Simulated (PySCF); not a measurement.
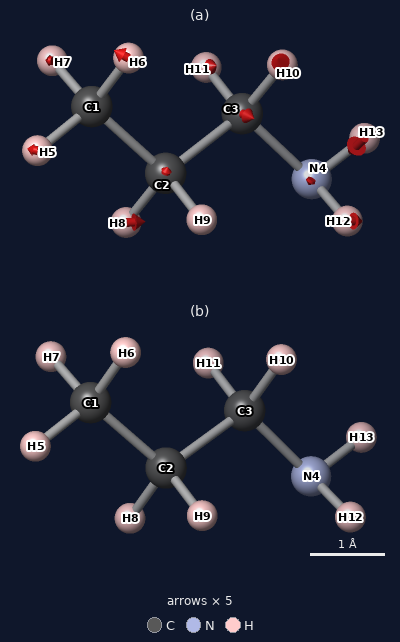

The structure of C₃H₉N before (top) and after (bottom) a relaxation, at one scale. The red arrows give the displacements, magnified 5 times.

The picture is a ball-and-stick view, seen at a tilt.

The start comes from MMFF94s.

These are results of PBE0-D3(BJ)/def2-SVP geometry optimisation, gas phase (PySCF 2.14.0, density-fitted response routines), not measurements. 

**What changed between the two?**

The atom that moves furthest after the best rigid fit is H13 (0.100 Å). Largest moves by element: H 0.100 Å, C 0.045 Å, N 0.019 Å. Among the contacts that change: C2–H9 1.097 → 1.106 Å, C3–N4 1.458 → 1.449 Å, C2–C3 1.527 → 1.520 Å, C2–H8 1.097 → 1.103 Å. Bond angles that change, for instance: N4–C3–H10 109.4° → 114.4°, H10–C3–H11 107.7° → 105.6°, C1–C2–C3 111.4° → 113.4°. The energy falls by 5.15 kJ/mol in 7 geometry steps. Cost: 19 s on 1 thread of Arm Neoverse V2, with other jobs on the host.
